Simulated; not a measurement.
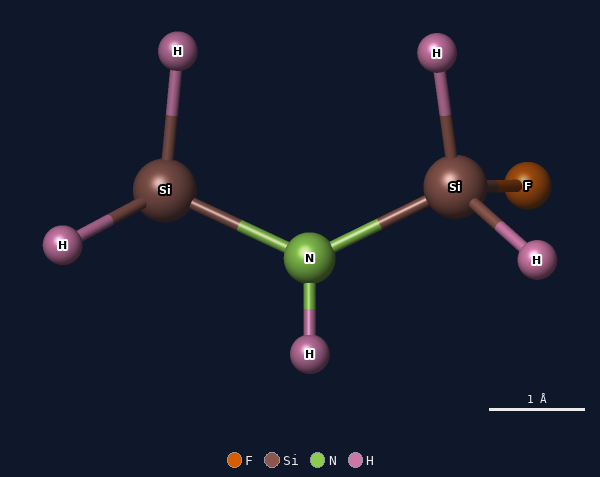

The structure as given in the input (ball-and-stick view, seen on its broad side). Bond lengths as drawn: F–Si 1.60 Å, H–N 1.01 Å, H–Si 1.48 to 1.49 Å and N–Si 1.71 to 1.74 Å.

Geometry relaxation of Si2NH5F

System: Si2NH5F, multiplicity 2.
Method: HF/3-21G, UHF.

The geometry comes from this level: PBE0-D4/def2-TZVP. Figures and captions count atoms from 1; the log counts them from 0 in places.

Input file
```yaml
crystal:
  periodic: [false, false, false]
  atoms:
    - {symbol: F, position_ang: [-1.778200, 1.208900, -1.181800]}
    - {symbol: Si, position_ang: [-0.288000, 1.123600, -0.604900]}
    - {symbol: "N", position_ang: [0.241500, -0.491400, -0.403000]}
    - {symbol: Si, position_ang: [0.023600, -1.533600, 0.967900]}
    - {symbol: H, position_ang: [0.576300, 1.799100, -1.598800]}
    - {symbol: H, position_ang: [-0.302800, 1.779800, 0.718800]}
    - {symbol: H, position_ang: [0.600400, -0.942200, -1.234500]}
    - {symbol: H, position_ang: [-0.246300, -0.650000, 2.136200]}
    - {symbol: H, position_ang: [1.261800, -2.340700, 1.182700]}
basis:
  gaussian: {orbitals: 3-21G.json}
total_charge: 0
magnetization: {spin_polarized: true, initial_magnetization: 1}
hamiltonian: {xc: hf}
relax: {f_tol: 0.002}
output: {orbitals: {seedname: orbitals}}
```

Launched with:
```bash
dft run input.yaml --threads 1 --pin off --max-ram 3480MiB --events-out events.jsonl --progress --plain --runs-dir runs
```

What the program printed
```
The last accepted step is kept in runs//last_step.txt (removed where the run ends without a failure and the disk answers)
Functional definition: HF
  name "HF"
  exchange = exact_x
  correlation = 0
652 factors; integrals over basis functions are off by at most 2.8e-4 eV
mean field evaluation 1: about -19884.4478 eV, gradient 2.3e1 eV
mean field evaluation 2: about -19884.4533 eV, gradient 2.3e1 eV
mean field evaluation 4: about -19886.6494 eV, gradient 1.6e0 eV
mean field evaluation 8: about -19886.6813 eV, gradient 5.9e-4 eV
mean field -19886.68152151 eV, -730.8220662385 hartree, gradient 2.9e-5 eV, S^2 0.752552; 0 other end points of the search recorded, 0 dependent functions left out
the calculation of the forces begins
reference -19886.68152151 eV, -730.8220662385 hartree; 25, 24 occupied and 29, 30 virtual orbitals, 652 factors
relax step   1: F+E_penalty+E_count = -19886.68152151 eV  Δ(F+E_penalty+E_count) = +0.000e0 eV  max|allowed force component| = 1.346e0 eV/Å  Δτ_max = 0.0000 Å  (33 SCF iters, accepted)
these checks for a lower state are left out or cut short: starts, cluster_reference, orbital_swaps, neighbouring_geometries, increment
652 factors; integrals over basis functions are off by at most 2.8e-4 eV
mean field evaluation 16: about -19886.7245 eV, gradient 1.3e-4 eV
mean field -19886.72445789 eV, -730.8236441215 hartree, gradient 1.6e-5 eV, S^2 0.752785; 0 other end points of the search recorded, 0 dependent functions left out
[... from here on the field's lines of each further geometry are left out, up to the last ...]
relax step   2: F+E_penalty+E_count = -19886.72445789 eV  Δ(F+E_penalty+E_count) = -4.294e-2 eV  max|allowed force component| = 5.700e-1 eV/Å  Δτ_max = 0.0736 Å  (30 SCF iters, accepted)
relax step   3: F+E_penalty+E_count = -19886.73757490 eV  Δ(F+E_penalty+E_count) = -1.312e-2 eV  max|allowed force component| = 2.270e-1 eV/Å  Δτ_max = 0.0224 Å  (31 SCF iters, accepted)
relax step   4: F+E_penalty+E_count = -19886.74027778 eV  Δ(F+E_penalty+E_count) = -2.703e-3 eV  max|allowed force component| = 8.017e-2 eV/Å  Δτ_max = 0.0753 Å  (28 SCF iters, accepted)
relax step   5: F+E_penalty+E_count = -19886.74087056 eV  Δ(F+E_penalty+E_count) = -5.928e-4 eV  max|allowed force component| = 6.983e-2 eV/Å  Δτ_max = 0.0227 Å  (29 SCF iters, accepted)
relax step   6: F+E_penalty+E_count = -19886.74146547 eV  Δ(F+E_penalty+E_count) = -5.949e-4 eV  max|allowed force component| = 2.041e-2 eV/Å  Δτ_max = 0.0387 Å  (29 SCF iters, accepted)
relax step   7: F+E_penalty+E_count = -19886.74177577 eV  Δ(F+E_penalty+E_count) = -3.103e-4 eV  max|allowed force component| = 6.157e-2 eV/Å  Δτ_max = 0.0539 Å  (29 SCF iters, accepted)
relax step   8: F+E_penalty+E_count = -19886.74233227 eV  Δ(F+E_penalty+E_count) = -5.565e-4 eV  max|allowed force component| = 4.306e-2 eV/Å  Δτ_max = 0.0345 Å  (29 SCF iters, accepted)
relax step   9: F+E_penalty+E_count = -19886.74255394 eV  Δ(F+E_penalty+E_count) = -2.217e-4 eV  max|allowed force component| = 2.662e-2 eV/Å  Δτ_max = 0.0293 Å  (29 SCF iters, accepted)
relax step  10: F+E_penalty+E_count = -19886.74271212 eV  Δ(F+E_penalty+E_count) = -1.582e-4 eV  max|allowed force component| = 2.518e-2 eV/Å  Δτ_max = 0.0331 Å  (29 SCF iters, accepted)
relax step  11: F+E_penalty+E_count = -19886.74276298 eV  Δ(F+E_penalty+E_count) = -5.086e-5 eV  max|allowed force component| = 1.228e-2 eV/Å  Δτ_max = 0.0131 Å  (31 SCF iters, accepted)
relax step  12: F+E_penalty+E_count = -19886.74278199 eV  Δ(F+E_penalty+E_count) = -1.901e-5 eV  max|allowed force component| = 1.289e-2 eV/Å  Δτ_max = 0.0034 Å  (32 SCF iters, accepted)
relax step  13: F+E_penalty+E_count = -19886.74278508 eV  Δ(F+E_penalty+E_count) = -3.091e-6 eV  max|allowed force component| = 6.647e-3 eV/Å  Δτ_max = 0.0005 Å  (19 SCF iters, accepted)
the calculation of the forces begins
reference -19886.74278590 eV, -730.8243176635 hartree; 25, 24 occupied and 29, 30 virtual orbitals, 652 factors
relax step  14: F+E_penalty+E_count = -19886.74278590 eV  Δ(F+E_penalty+E_count) = -8.227e-7 eV  max|allowed force component| = 4.694e-4 eV/Å  Δτ_max = 0.0004 Å  (20 SCF iters, accepted)
```

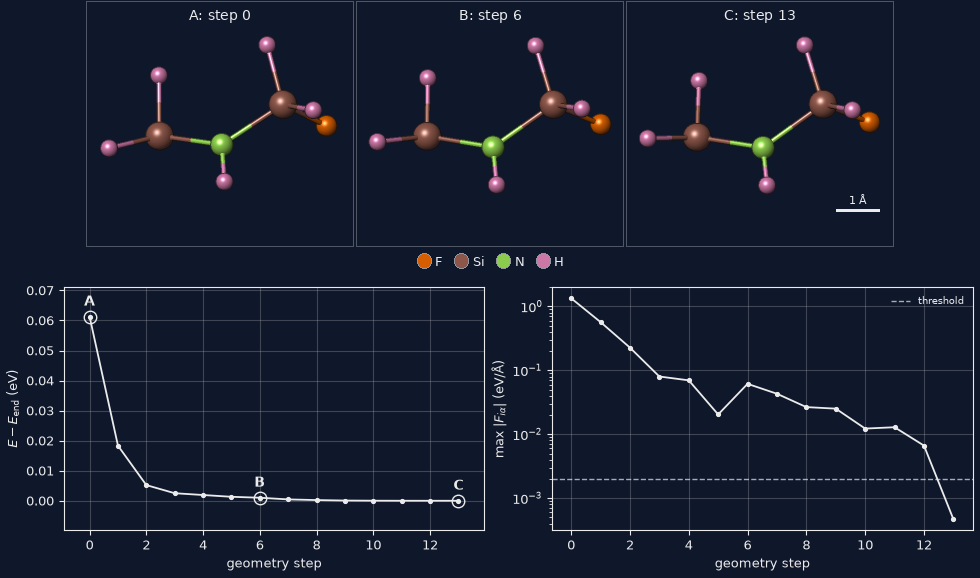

Frames of the relaxation (ball-and-stick view, seen at a tilt) above the curves, on which the letters mark them (the first geometry is step 0 here and step 1 in the log).

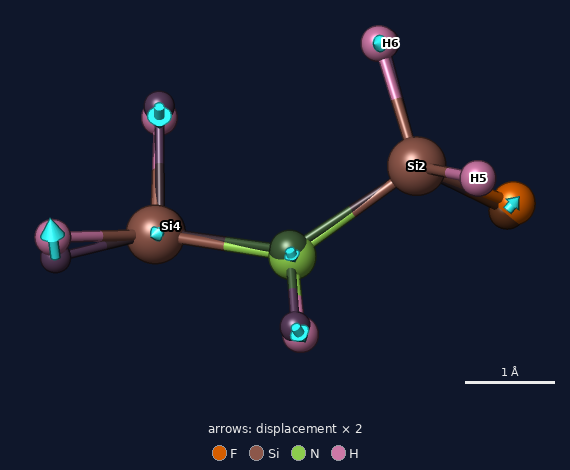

Start (faint) and end (solid) with the displacements as teal arrows, magnified 2 times (ball-and-stick view, seen at a tilt). The two geometries are laid on each other by the best rigid fit. After 13 geometry steps the energy has fallen by 0.061 eV. Largest force component: 1.3 eV/Å at the start, 0.00047 eV/Å at the end. The largest move after the best rigid fit is that of H9, 0.27 Å. Largest moves by element: H 0.27 Å, F 0.11 Å, N 0.09 Å, Si 0.09 Å. Among the contacts that change: F1–Si2 1.600 → 1.633 Å, N3–Si4 1.736 → 1.763 Å, Si2–N3 1.712 → 1.730 Å, Si2–H6 1.477 → 1.472 Å. Among the angles that change: N3–Si4–H9 109.5° → 112.6°. (Atoms are counted from 1 in the order of the input.)

```
652 factors; integrals over basis functions are off by at most 2.8e-4 eV
mean field -19886.74278590 eV, -730.8243176635 hartree, gradient 1.4e-5 eV, S^2 0.752570; 1 other end points of the search recorded, 0 dependent functions left out
the calculation of the forces begins
reference -19886.74278590 eV, -730.8243176635 hartree; 25, 24 occupied and 29, 30 virtual orbitals, 652 factors
Total energy: -19886.74278590 eV, -730.8243176635 hartree
Atom 0 at    -1.794565     1.317382    -1.167669 Å, force     0.000137    -0.000322     0.000070 eV/Å
Atom 1 at    -0.270252     1.133196    -0.611048 Å, force     0.000276     0.000178    -0.000469 eV/Å
Atom 2 at     0.170414    -0.532495    -0.450314 Å, force    -0.000469     0.000414     0.000222 eV/Å
Atom 3 at     0.095385    -1.580977     0.964721 Å, force     0.000020    -0.000202    -0.000312 eV/Å
Atom 4 at     0.609846     1.789566    -1.597396 Å, force    -0.000237    -0.000314     0.000342 eV/Å
Atom 5 at    -0.202918     1.758133     0.719712 Å, force     0.000136     0.000091     0.000311 eV/Å
Atom 6 at     0.473214    -0.987107    -1.296469 Å, force     0.000253    -0.000213    -0.000316 eV/Å
Atom 7 at    -0.414254    -0.774197     2.107047 Å, force    -0.000049     0.000180     0.000198 eV/Å
Atom 8 at     1.421431    -2.170002     1.314016 Å, force    -0.000067     0.000188    -0.000046 eV/Å
Dipole moment:     0.355527    -0.219209    -0.019678 e Å
```

Trajectory as extended XYZ (Å, eV, eV/Å), 11 of the 14 frames kept, from step=1 to step=14
```
9
Properties=species:S:1:pos:R:3:forces:R:3 step=1 energy=-19886.68152
F    -1.7782    1.2089   -1.1818   -1.3456   0.0798  -0.5323
Si   -0.2880    1.1236   -0.6049    1.1329   0.6662   0.3642
N     0.2415   -0.4914   -0.4030    0.0526  -0.2500  -0.8371
Si    0.0236   -1.5336    0.9679    0.1664  -0.4261   0.6208
H     0.5763    1.7991   -1.5988   -0.0080  -0.0069   0.1076
H    -0.3028    1.7798    0.7188    0.0716  -0.0382  -0.0982
H     0.6004   -0.9422   -1.2345    0.0139   0.1193   0.1986
H    -0.2463   -0.6500    2.1362   -0.0229  -0.0859   0.0774
H     1.2618   -2.3407    1.1827   -0.0609  -0.0583   0.0990
9
Properties=species:S:1:pos:R:3:forces:R:3 step=2 energy=-19886.72446
F    -1.8018    1.2656   -1.2223   -0.5700   0.0424  -0.2428
Si   -0.3044    1.1337   -0.6245    0.4826   0.2096   0.2093
N     0.1847   -0.5075   -0.4260    0.3956  -0.0682  -0.1940
Si    0.0594   -1.5409    0.9881   -0.2266  -0.2664   0.1828
H     0.5901    1.8102   -1.5866   -0.0048  -0.0410   0.0133
H    -0.3000    1.7834    0.6982   -0.0056  -0.0207  -0.0107
H     0.6092   -0.9388   -1.2353   -0.1692   0.0249   0.1055
H    -0.2352   -0.6907    2.1763    0.0570   0.0028  -0.0308
H     1.2863   -2.3615    1.2147    0.0411   0.1167  -0.0326
9
Properties=species:S:1:pos:R:3:forces:R:3 step=4 energy=-19886.74028
F    -1.7905    1.2713   -1.2525    0.0583   0.0136   0.0087
Si   -0.2888    1.1398   -0.6191   -0.0802  -0.0187  -0.0401
N     0.1879   -0.5126   -0.4270   -0.0327   0.0481   0.0800
Si    0.0642   -1.5533    0.9919    0.0211  -0.0337  -0.0209
H     0.6190    1.8220   -1.5607    0.0003  -0.0008  -0.0081
H    -0.3129    1.7712    0.7088    0.0163  -0.0004   0.0292
H     0.5239   -0.9694   -1.2578    0.0275  -0.0394  -0.0444
H    -0.2413   -0.7002    2.1729   -0.0033   0.0127  -0.0035
H     1.3268   -2.3152    1.2260   -0.0073   0.0187  -0.0010
9
Properties=species:S:1:pos:R:3:forces:R:3 step=5 energy=-19886.74087
F    -1.7880    1.2813   -1.2544    0.0522   0.0107   0.0181
Si   -0.2890    1.1380   -0.6177   -0.0698  -0.0278  -0.0334
N     0.1784   -0.5177   -0.4296   -0.0045   0.0345   0.0517
Si    0.0665   -1.5571    0.9912    0.0232  -0.0007  -0.0205
H     0.6235    1.8178   -1.5567    0.0030   0.0009  -0.0046
H    -0.3089    1.7635    0.7138    0.0076   0.0005   0.0116
H     0.5151   -0.9743   -1.2610    0.0048  -0.0230  -0.0262
H    -0.2497   -0.7004    2.1669   -0.0102   0.0006   0.0014
H     1.3405   -2.2976    1.2302   -0.0062   0.0043   0.0019
9
Properties=species:S:1:pos:R:3:forces:R:3 step=6 energy=-19886.74146
F    -1.7845    1.2944   -1.2505    0.0204   0.0040   0.0184
Si   -0.2872    1.1358   -0.6160   -0.0175  -0.0158  -0.0089
N     0.1704   -0.5232   -0.4335    0.0076   0.0021  -0.0102
Si    0.0746   -1.5612    0.9887    0.0160   0.0086  -0.0081
H     0.6277    1.8127   -1.5553    0.0019   0.0022   0.0001
H    -0.2962    1.7543    0.7201   -0.0034  -0.0001  -0.0135
H     0.4956   -0.9830   -1.2692   -0.0134   0.0090   0.0156
H    -0.2770   -0.7069    2.1571    0.0020  -0.0166  -0.0051
H     1.3647   -2.2695    1.2412   -0.0136   0.0066   0.0118
9
Properties=species:S:1:pos:R:3:forces:R:3 step=7 energy=-19886.74178
F    -1.7867    1.3075   -1.2266    0.0064  -0.0074  -0.0101
Si   -0.2813    1.1340   -0.6171   -0.0234   0.0500   0.0425
N     0.1669   -0.5268   -0.4411    0.0400  -0.0059  -0.0094
Si    0.0891   -1.5657    0.9805   -0.0616  -0.0353   0.0089
H     0.6260    1.8076   -1.5661   -0.0035  -0.0071  -0.0082
H    -0.2685    1.7492    0.7197    0.0070   0.0123   0.0007
H     0.4773   -0.9843   -1.2827    0.0020  -0.0331  -0.0070
H    -0.3227   -0.7312    2.1421    0.0036   0.0090  -0.0054
H     1.3882   -2.2369    1.2739    0.0294   0.0175  -0.0121
9
Properties=species:S:1:pos:R:3:forces:R:3 step=9 energy=-19886.74255
F    -1.7862    1.3177   -1.2032   -0.0197  -0.0049  -0.0005
Si   -0.2753    1.1326   -0.6125    0.0216   0.0252   0.0086
N     0.1638   -0.5324   -0.4462    0.0007  -0.0100  -0.0217
Si    0.0941   -1.5754    0.9728    0.0048  -0.0007   0.0266
H     0.6235    1.7969   -1.5767   -0.0005  -0.0028   0.0024
H    -0.2368    1.7507    0.7230   -0.0004  -0.0014  -0.0069
H     0.4621   -0.9913   -1.2919    0.0012   0.0011   0.0096
H    -0.3732   -0.7538    2.1243    0.0084  -0.0148  -0.0177
H     1.4164   -2.1915    1.2929   -0.0160   0.0083  -0.0004
9
Properties=species:S:1:pos:R:3:forces:R:3 step=10 energy=-19886.74271
F    -1.7910    1.3181   -1.1815    0.0027  -0.0010   0.0038
Si   -0.2717    1.1330   -0.6114    0.0062   0.0100  -0.0011
N     0.1672   -0.5328   -0.4488   -0.0114  -0.0029  -0.0090
Si    0.0950   -1.5798    0.9672    0.0191   0.0080   0.0252
H     0.6166    1.7918   -1.5893   -0.0060  -0.0023   0.0042
H    -0.2148    1.7551    0.7215   -0.0014  -0.0012  -0.0050
H     0.4656   -0.9896   -1.2955    0.0055  -0.0002   0.0002
H    -0.4010   -0.7684    2.1138    0.0040  -0.0121  -0.0165
H     1.4224   -2.1740    1.3066   -0.0186   0.0017  -0.0018
9
Properties=species:S:1:pos:R:3:forces:R:3 step=11 energy=-19886.74276
F    -1.7937    1.3177   -1.1716    0.0123   0.0005   0.0074
Si   -0.2705    1.1335   -0.6109   -0.0107  -0.0038  -0.0115
N     0.1688   -0.5327   -0.4497    0.0017   0.0060   0.0040
Si    0.0956   -1.5808    0.9657    0.0049  -0.0007   0.0065
H     0.6119    1.7897   -1.5956   -0.0019  -0.0009   0.0038
H    -0.2057    1.7585    0.7201   -0.0004  -0.0027  -0.0024
H     0.4711   -0.9879   -1.2958   -0.0006   0.0014  -0.0015
H    -0.4122   -0.7735    2.1093    0.0067  -0.0058  -0.0076
H     1.4229   -2.1709    1.3112   -0.0119   0.0059   0.0013
9
Properties=species:S:1:pos:R:3:forces:R:3 step=13 energy=-19886.74278
F    -1.7946    1.3170   -1.1680    0.0061   0.0001   0.0021
Si   -0.2702    1.1333   -0.6111   -0.0066  -0.0010  -0.0017
N     0.1705   -0.5324   -0.4502    0.0000   0.0002  -0.0003
Si    0.0953   -1.5810    0.9647   -0.0002   0.0006   0.0001
H     0.6099    1.7897   -1.5973    0.0001   0.0000  -0.0003
H    -0.2031    1.7583    0.7197    0.0001   0.0001   0.0002
H     0.4731   -0.9871   -1.2964    0.0004   0.0000  -0.0002
H    -0.4139   -0.7741    2.1072   -0.0001   0.0000   0.0000
H     1.4213   -2.1703    1.3138    0.0003  -0.0001   0.0000
9
Properties=species:S:1:pos:R:3:forces:R:3 step=14 energy=-19886.74279
F    -1.7946    1.3174   -1.1677    0.0001  -0.0003   0.0001
Si   -0.2703    1.1332   -0.6110    0.0003   0.0002  -0.0005
N     0.1704   -0.5325   -0.4503   -0.0005   0.0004   0.0002
Si    0.0954   -1.5810    0.9647    0.0000  -0.0002  -0.0003
H     0.6098    1.7896   -1.5974   -0.0002  -0.0003   0.0003
H    -0.2029    1.7581    0.7197    0.0001   0.0001   0.0003
H     0.4732   -0.9871   -1.2965    0.0003  -0.0002  -0.0003
H    -0.4143   -0.7742    2.1070    0.0000   0.0002   0.0002
H     1.4214   -2.1700    1.3140   -0.0001   0.0002   0.0000
```

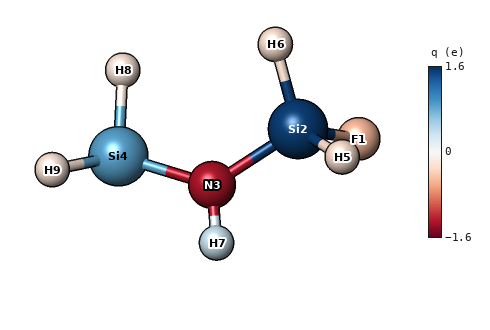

Mulliken charges, as the colour of each atom (ball-and-stick view, seen at a tilt; atoms are numbered from 1 in the order of the input). By element: F −0.51, Si +0.87 to +1.51, N −1.29 and H −0.27 to +0.36 e.

Key numbers

- outcome: converged
- total energy: −730.824318 hartree
- basis functions: 54
- largest force: 0.001 eV/Å
- ⟨S²⟩: 0.753
- SCF solution under orbital rotations: stable
- HOMO (either spin): −8.52 eV
- LUMO (either spin): 1.37 eV
- dipole moment: 2.01 D
- hardware: 1 thread of AMD EPYC (Zen 5), 64 GiB of memory available, shared host
- wall time: 5.4 s
- peak memory: 0.15 GiB
